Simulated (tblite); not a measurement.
# CH$_{4}$GeO$_{2}$: saddle-point search

System: CH$_{4}$GeO$_{2}$.
Method: GFN2-xTB saddle search (eigenvector following) and harmonic vibrations, gas phase (tblite 0.8.0).

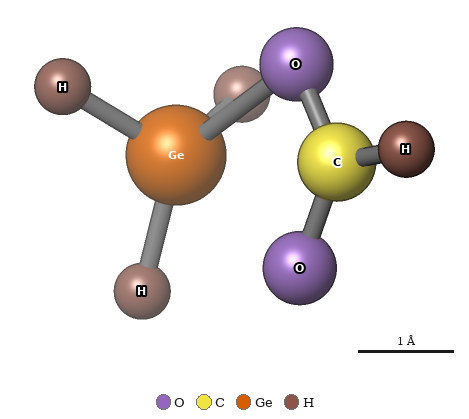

Figure 1. The input geometry (ball-and-stick view, seen at a tilt). Sticks mark near contacts.

**The input**
```
{"job": {"xc": "GFN2-xTB", "basis": "xTB", "kind": "saddle"}, "charge": 0, "multiplicity": 1}
O      0.861547     0.814512     0.353705
C      1.422409    -0.274098     0.071602
O      0.771540    -1.240029    -0.308985
Ge    -1.076462     0.221274    -0.051366
H      2.515510    -0.330005     0.176880
H     -1.748775    -1.026936    -0.577107
H     -1.500012     0.486461     1.363162
H     -1.245758     1.348822    -1.027891
```

The first line tells a small driver script what to run in tblite; the rest is the geometry in Å.

Machine: 1 CPU thread, shared host.

Command:
```bash
OMP_NUM_THREADS=1 python <driver script> task.json out
```

**Log**
```
step      E/eV     max force
  0    -387.52051   0.0524
  1    -387.52039   0.0337
  2    -387.52588   0.1642
  3    -387.52400   0.0645
  4    -387.52163   0.0301
  5    -387.52384   0.0453
  6    -387.52655   0.0489
  7    -387.52974   0.0617
  8    -387.53333   0.0674
  9    -387.53729   0.0719
 10    -387.54151   0.0755
 11    -387.54588   0.0712
 12    -387.55231   0.0865
 13    -387.55862   0.0910
 14    -387.56458   0.0853
 15    -387.57167   0.1152
 16    -387.57610   0.0748
 17    -387.57728   0.1075
 18    -387.57744   0.0068
 19    -387.57744   0.0032
lowest wavenumbers (cm-1): -292.5 190.4 290.7 316.0 586.0 632.4
```

**Trajectory as extended XYZ (Å, eV, eV/Å), 12 frames, from step=0 to step=19**
```
8
Properties=species:S:1:pos:R:3:forces:R:3 step=0 energy=-387.52051
O     0.8615    0.8145    0.3537   -0.0300  -0.0250  -0.0250
C     1.4224   -0.2741    0.0716    0.0010  -0.0250  -0.0050
O     0.7715   -1.2400   -0.3090    0.0310  -0.0420   0.0040
Ge   -1.0765    0.2213   -0.0514   -0.0010   0.0230   0.0060
H     2.5155   -0.3300    0.1769    0.0010   0.0190   0.0080
H    -1.7488   -1.0269   -0.5771    0.0340   0.0110  -0.0020
H    -1.5000    0.4865    1.3632   -0.0120   0.0140   0.0070
H    -1.2458    1.3488   -1.0279   -0.0250   0.0250   0.0080
8
Properties=species:S:1:pos:R:3:forces:R:3 step=1 energy=-387.52039
O     0.8774    0.8322    0.3364    0.0090  -0.0160  -0.0270
C     1.4217   -0.2669    0.0768   -0.0110   0.0000   0.0000
O     0.7533   -1.2334   -0.2813    0.0060   0.0160   0.0290
Ge   -1.0743    0.2115   -0.0582   -0.0030   0.0000  -0.0010
H     2.5143   -0.3382    0.1776   -0.0050  -0.0010   0.0030
H    -1.7557   -1.0274   -0.5940    0.0030   0.0060  -0.0120
H    -1.4841    0.4692    1.3625    0.0090  -0.0120  -0.0010
H    -1.2526    1.3529   -1.0198   -0.0080   0.0070   0.0080
8
Properties=species:S:1:pos:R:3:forces:R:3 step=3 energy=-387.52400
O     0.8824    0.8435    0.3025    0.0120  -0.0370  -0.0440
C     1.4208   -0.2669    0.0807   -0.0270  -0.0020   0.0000
O     0.7466   -1.2422   -0.2429    0.0140   0.0370   0.0510
Ge   -1.0735    0.2119   -0.0634    0.0000   0.0050  -0.0030
H     2.5130   -0.3407    0.1815   -0.0040  -0.0020   0.0040
H    -1.7534   -1.0207   -0.6153    0.0050   0.0070  -0.0200
H    -1.4682    0.4488    1.3645    0.0150  -0.0200  -0.0010
H    -1.2677    1.3664   -1.0076   -0.0140   0.0110   0.0140
8
Properties=species:S:1:pos:R:3:forces:R:3 step=5 energy=-387.52384
O     0.8825    0.8430    0.3038    0.0080  -0.0130  -0.0380
C     1.4207   -0.2667    0.0805   -0.0140  -0.0010   0.0020
O     0.7465   -1.2412   -0.2444    0.0030   0.0140   0.0430
Ge   -1.0735    0.2116   -0.0632    0.0010   0.0030  -0.0040
H     2.5130   -0.3408    0.1813   -0.0020  -0.0020   0.0040
H    -1.7536   -1.0211   -0.6144    0.0030   0.0070  -0.0200
H    -1.4687    0.4496    1.3643    0.0150  -0.0190   0.0000
H    -1.2668    1.3656   -1.0080   -0.0140   0.0120   0.0130
8
Properties=species:S:1:pos:R:3:forces:R:3 step=6 energy=-387.52655
O     0.8860    0.8491    0.2852    0.0090  -0.0050  -0.0420
C     1.4201   -0.2660    0.0828   -0.0110   0.0000   0.0030
O     0.7415   -1.2442   -0.2227   -0.0020   0.0090   0.0480
Ge   -1.0729    0.2111   -0.0663    0.0010   0.0020  -0.0050
H     2.5121   -0.3427    0.1832   -0.0020  -0.0030   0.0040
H    -1.7528   -1.0177   -0.6263    0.0030   0.0070  -0.0240
H    -1.4594    0.4379    1.3650    0.0190  -0.0230   0.0010
H    -1.2746    1.3724   -1.0010   -0.0160   0.0140   0.0150
8
Properties=species:S:1:pos:R:3:forces:R:3 step=8 energy=-387.53333
O     0.8934    0.8613    0.2480    0.0130  -0.0160  -0.0560
C     1.4185   -0.2643    0.0875   -0.0200   0.0000   0.0030
O     0.7308   -1.2484   -0.1795    0.0010   0.0240   0.0630
Ge   -1.0716    0.2096   -0.0724    0.0010   0.0020  -0.0060
H     2.5101   -0.3469    0.1873   -0.0040  -0.0050   0.0060
H    -1.7514   -1.0111   -0.6501    0.0040   0.0090  -0.0310
H    -1.4401    0.4143    1.3662    0.0250  -0.0300  -0.0010
H    -1.2897    1.3854   -0.9870   -0.0200   0.0160   0.0200
8
Properties=species:S:1:pos:R:3:forces:R:3 step=10 energy=-387.54151
O     0.9024    0.8734    0.2110    0.0170  -0.0140  -0.0630
C     1.4166   -0.2611    0.0921   -0.0200   0.0020   0.0040
O     0.7178   -1.2484   -0.1366   -0.0030   0.0280   0.0700
Ge   -1.0701    0.2066   -0.0785    0.0010   0.0000  -0.0060
H     2.5075   -0.3524    0.1915   -0.0060  -0.0070   0.0080
H    -1.7508   -1.0053   -0.6738    0.0040   0.0100  -0.0350
H    -1.4201    0.3904    1.3667    0.0290  -0.0350  -0.0010
H    -1.3033    1.3967   -0.9725   -0.0210   0.0170   0.0230
8
Properties=species:S:1:pos:R:3:forces:R:3 step=12 energy=-387.55231
O     0.9148    0.8877    0.1661    0.0220  -0.0330  -0.0660
C     1.4142   -0.2560    0.0974   -0.0290   0.0060   0.0030
O     0.7004   -1.2443   -0.0859    0.0010   0.0480   0.0720
Ge   -1.0684    0.2016   -0.0856    0.0000   0.0000  -0.0060
H     2.5038   -0.3603    0.1975   -0.0080  -0.0090   0.0110
H    -1.7507   -0.9991   -0.7020    0.0040   0.0090  -0.0370
H    -1.3958    0.3615    1.3668    0.0320  -0.0370  -0.0030
H    -1.3183    1.4088   -0.9544   -0.0210   0.0150   0.0260
8
Properties=species:S:1:pos:R:3:forces:R:3 step=13 energy=-387.55862
O     0.9228    0.8958    0.1397    0.0250  -0.0450  -0.0660
C     1.4127   -0.2523    0.1004   -0.0350   0.0070   0.0020
O     0.6895   -1.2398   -0.0569    0.0070   0.0600   0.0680
Ge   -1.0675    0.1980   -0.0897   -0.0020   0.0000  -0.0040
H     2.5012   -0.3655    0.2017   -0.0100  -0.0090   0.0120
H    -1.7509   -0.9958   -0.7185    0.0040   0.0090  -0.0350
H    -1.3810    0.3446    1.3667    0.0300  -0.0350  -0.0040
H    -1.3267    1.4150   -0.9434   -0.0200   0.0130   0.0260
8
Properties=species:S:1:pos:R:3:forces:R:3 step=15 energy=-387.57167
O     0.9457    0.9153    0.0733    0.0340  -0.0990  -0.0480
C     1.4091   -0.2413    0.1067   -0.0500   0.0210  -0.0040
O     0.6605   -1.2220    0.0102    0.0300   0.0890   0.0420
Ge   -1.0661    0.1868   -0.0991   -0.0080   0.0040   0.0040
H     2.4937   -0.3808    0.2161   -0.0160  -0.0030   0.0130
H    -1.7529   -0.9890   -0.7580    0.0050   0.0070  -0.0230
H    -1.3441    0.3033    1.3659    0.0160  -0.0230  -0.0060
H    -1.3459    1.4277   -0.9152   -0.0110   0.0040   0.0220
8
Properties=species:S:1:pos:R:3:forces:R:3 step=17 energy=-387.57728
O     0.9776    0.9332   -0.0045    0.0230  -0.1050   0.0020
C     1.4075   -0.2268    0.1099   -0.0390   0.0250  -0.0070
O     0.6292   -1.1936    0.0732    0.0410   0.0650  -0.0050
Ge   -1.0670    0.1713   -0.1066   -0.0100   0.0080   0.0070
H     2.4848   -0.3992    0.2404   -0.0130   0.0080   0.0000
H    -1.7575   -0.9836   -0.7977    0.0050   0.0020   0.0010
H    -1.3113    0.2611    1.3651   -0.0090   0.0020  -0.0020
H    -1.3632    1.4376   -0.8798    0.0030  -0.0050   0.0040
8
Properties=species:S:1:pos:R:3:forces:R:3 step=19 energy=-387.57744
O     0.9779    0.9316   -0.0018    0.0010  -0.0020  -0.0010
C     1.4082   -0.2270    0.1089   -0.0020  -0.0010   0.0000
O     0.6308   -1.1932    0.0698    0.0010   0.0030   0.0000
Ge   -1.0676    0.1713   -0.1052    0.0000   0.0000   0.0000
H     2.4855   -0.3984    0.2388    0.0000   0.0000   0.0000
H    -1.7571   -0.9841   -0.7955    0.0000   0.0000   0.0000
H    -1.3171    0.2634    1.3654    0.0000   0.0000   0.0010
H    -1.3606    1.4364   -0.8803    0.0000   0.0000   0.0000
```

**Key numbers**

| quantity | value |
| --- | --- |
| outcome | converged |
| total energy | −387.5774 eV |
| point group | Cs |
| wall time | 1.1 s |
| peak memory | 0.19 GiB |

Hardware: one thread of Arm Neoverse V1. The machine was shared with other jobs.
